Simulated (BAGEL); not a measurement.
# H2SO3 (SMILES O=[SH](=O)O) at RI-MP2/6-311+G(d,p) (density fitting with qzvpp-jkfit)

Aim: the energy change on altering one bond length of H2SO3 at RI-MP2/6-311+G** (density fitting with qzvpp-jkfit), from 2 runs. 

The calculation is run with BAGEL 1.2.2.

3 further runs of the same task are left out: 3 that didn't finish.

### Step 1. The structure to begin with

H2SO3 has 6 atoms, charge 0, and is taken as a singlet. SMILES: `O=[SH](=O)O`. The shape is that of a GFN2-xTB optimisation. This is one conformer, not always the lowest.

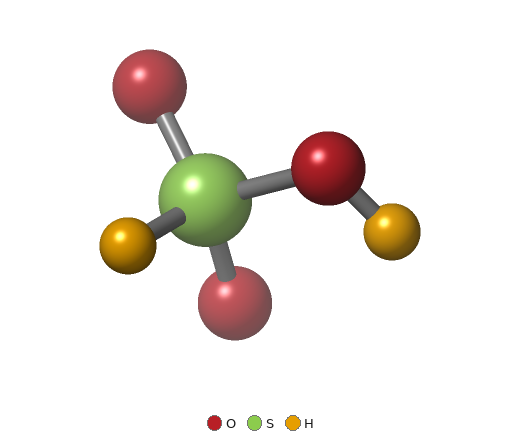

The structure, seen from a chosen angle (oxygen red, sulfur green, hydrogen amber).

### Step 2. A single-point energy at RI-MP2/6-311+G(d,p) (density fitting with qzvpp-jkfit)

Input file input.json:

```json
{ "bagel" : [

{
  "title" : "molecule",
  "basis" : "6-311+gss.json",
  "df_basis" : "qzvpp-jkfit",
  "angstrom" : true,
  "geometry" : [
    { "atom" : "O", "xyz" : [       0.188250,      -1.192850,       1.224360 ] },
    { "atom" : "S", "xyz" : [       0.256180,      -0.315220,       0.116680 ] },
    { "atom" : "O", "xyz" : [       0.268070,      -0.800210,      -1.222620 ] },
    { "atom" : "O", "xyz" : [      -0.868700,       0.812960,       0.231790 ] },
    { "atom" : "H", "xyz" : [       1.372490,       0.488280,       0.290220 ] },
    { "atom" : "H", "xyz" : [      -1.216290,       1.007040,      -0.640440 ] }
  ]
},

{ "title" : "hf" },

{ "title" : "mp2", "ncore" : 8 }

]}
```

The basis set 6-311+G** is read from a file made from the Basis Set Exchange's data (not shown).

Run with:

```bash
$ BAGEL_NUM_THREADS=1 BAGEL input.json > input.out
```

Log:

```text
* using 1 threads per process

  ===============================================================
  ===============================================================

  *** Geometry ***

  { "atom" : "O", "xyz" : [      0.355741,     -2.254160,      2.313705 ] },
  { "atom" : "S", "xyz" : [      0.484110,     -0.595679,      0.220493 ] },
  { "atom" : "O", "xyz" : [      0.506579,     -1.512178,     -2.310417 ] },
  { "atom" : "O", "xyz" : [     -1.641605,      1.536272,      0.438020 ] },
  { "atom" : "H", "xyz" : [      2.593630,      0.922715,      0.548436 ] },
  { "atom" : "H", "xyz" : [     -2.298455,      1.903030,     -1.210256 ] },

  Number of auxiliary basis functions:      395

  Since a DF basis is specified, we compute 2- and 3-index integrals:
    o Being stored without compression. Storage requirement is 0.037 GB

  Number of basis functions:      108
  Number of electrons      :       42

    * METHOD: MOLECULE                             0.16

  *** RHF ***

  === Nuclear Repulsion ===
   202.3772877177

      * DIIS with orbital gradients will be used.

  === RHF iteration (6-311+gss.json) ===
      0       -622.82012442          0.03242106           0.05
      1       -623.05472739          0.02374307           0.05
      2       -623.25106529          0.00189764           0.05
      3       -623.25290500          0.00101481           0.05
      4       -623.25335180          0.00018257           0.05
      5       -623.25337612          0.00006500           0.05
      6       -623.25338030          0.00002483           0.05
      7       -623.25338108          0.00000880           0.05
      8       -623.25338112          0.00000397           0.05
      9       -623.25338113          0.00000096           0.05
     10       -623.25338113          0.00000051           0.05
     11       -623.25338113          0.00000016           0.05
     12       -623.25338113          0.00000006           0.05
     13       -623.25338113          0.00000002           0.05
     14       -623.25338113          0.00000001           0.05
     15       -623.25338113          0.00000000           0.05
    * SCF iteration converged.

    * Permanent dipole moment:
           (   -0.154313,    -1.387463,     0.396203) a.u.

    * METHOD: HF                                   0.97

  *** RHF ***

  === Nuclear Repulsion ===
   202.3772877177

      * DIIS with orbital gradients will be used.

  === RHF iteration (6-311+gss.json) ===
      0       -623.25338113          0.00000000           0.05
    * SCF iteration converged.

    * Permanent dipole moment:
           (   -0.154314,    -1.387463,     0.396203) a.u.

  === DF-MP2 calculation ===

    * freezing 8 orbitals
    * 3-index integral transformation done
    * assembly done

      MP2 correlation energy:   -0.7571604820      0.04

      MP2 total energy:       -624.0105416147

    * METHOD: MP2                                  0.16

  ===============================================================
```

Run time: 1.4 s. Hardware: 1 thread of Arm Neoverse V2, shared host; peak memory 0.12 GiB.

### Step 3. The distorted shape, same level

Input file input.json:

```json
{ "bagel": [

{
  "title": "molecule",
  "basis": "6-311+gss.json",
  "df_basis": "qzvpp-jkfit",
  "angstrom": true,
  "geometry": [
    { "atom": "O", "xyz": [    0.362052,   -1.289894,    1.660494 ] },
    { "atom": "S", "xyz": [    0.429982,   -0.412264,    0.552814 ] },
    { "atom": "O", "xyz": [    0.441872,   -0.897254,   -0.786486 ] },
    { "atom": "O", "xyz": [   -0.694898,    0.715916,    0.667924 ] },
    { "atom": "H", "xyz": [    1.546292,    0.391236,    0.726354 ] },
    { "atom": "H", "xyz": [   -1.216290,    1.007040,   -0.640440 ] }
  ]
},
{ "title": "hf" },
{ "title": "mp2", "ncore": 8 }

]}
```

The basis set 6-311+G** is read from a file made from the Basis Set Exchange's data (not shown).

Run with:

```bash
$ BAGEL_NUM_THREADS=1 BAGEL input.json > input.out
```

Log:

```text
* using 1 threads per process

  ===============================================================
  ===============================================================

  *** Geometry ***

  { "atom" : "O", "xyz" : [      0.684179,     -2.437546,      3.137879 ] },
  { "atom" : "S", "xyz" : [      0.812548,     -0.779066,      1.044667 ] },
  { "atom" : "O", "xyz" : [      0.835017,     -1.695564,     -1.486243 ] },
  { "atom" : "O", "xyz" : [     -1.313167,      1.352885,      1.262193 ] },
  { "atom" : "H", "xyz" : [      2.922068,      0.739329,      1.372610 ] },
  { "atom" : "H", "xyz" : [     -2.298455,      1.903030,     -1.210256 ] },

  Number of auxiliary basis functions:      395

  Since a DF basis is specified, we compute 2- and 3-index integrals:
    o Being stored without compression. Storage requirement is 0.037 GB

  Number of basis functions:      108
  Number of electrons      :       42

    * METHOD: MOLECULE                             0.15

  *** RHF ***

  === Nuclear Repulsion ===
   200.0723612414

      * DIIS with orbital gradients will be used.

  === RHF iteration (6-311+gss.json) ===
      0       -622.69097950          0.03276064           0.06
      1       -622.92655976          0.02497513           0.06
      2       -623.14875981          0.00182225           0.05
      3       -623.15117924          0.00080982           0.06
      4       -623.15153141          0.00029661           0.06
      5       -623.15158990          0.00010197           0.06
      6       -623.15159933          0.00004236           0.06
      7       -623.15160107          0.00001410           0.06
      8       -623.15160116          0.00000761           0.06
      9       -623.15160120          0.00000239           0.06
     10       -623.15160121          0.00000130           0.06
     11       -623.15160121          0.00000060           0.06
     12       -623.15160121          0.00000019           0.06
     13       -623.15160121          0.00000008           0.06
     14       -623.15160121          0.00000004           0.05
     15       -623.15160121          0.00000002           0.06
     16       -623.15160121          0.00000001           0.06
    * SCF iteration converged.

    * Permanent dipole moment:
           (    0.049620,    -1.528489,     0.734062) a.u.

    * METHOD: HF                                   1.10

  *** RHF ***

  === Nuclear Repulsion ===
   200.0723612414

      * DIIS with orbital gradients will be used.

  === RHF iteration (6-311+gss.json) ===
      0       -623.15160121          0.00000001           0.05
    * SCF iteration converged.

    * Permanent dipole moment:
           (    0.049620,    -1.528489,     0.734062) a.u.

  === DF-MP2 calculation ===

    * freezing 8 orbitals
    * 3-index integral transformation done
    * assembly done

      MP2 correlation energy:   -0.7756969367      0.05

      MP2 total energy:       -623.9272981459

    * METHOD: MP2                                  0.17

  ===============================================================
```

It took 1.6 s on 1 thread of Arm Neoverse V2, shared host; peak memory 0.12 GiB.

### Step 4. Outcome

At RI-MP2/6-311+G** (density fitting with qzvpp-jkfit), 8 core orbitals frozen:

```
                                                         quantity          value
                                        first shape: total energy  -624.01054 Eh
         first shape: correlation energy (8 core orbitals frozen)     -757.2 mEh
                                    distorted shape: total energy  -623.92730 Eh
     distorted shape: correlation energy (8 core orbitals frozen)     -775.7 mEh
energy change with the O4–H6 bond stretched from 0.959 to 1.438 Å       2.265 eV
```

One bond (distorted shape) is far stretched, which a spin-restricted single reference describes badly; perturbation theory on it can break down and give far too much correlation. With the O4–H6 bond stretched from 0.959 to 1.438 Å the energy rises by 2.27 eV (219 kJ/mol). The first shape isn't relaxed at this level, so the change isn't measured from a minimum. A restricted reference can't describe the breaking bond well at this length.
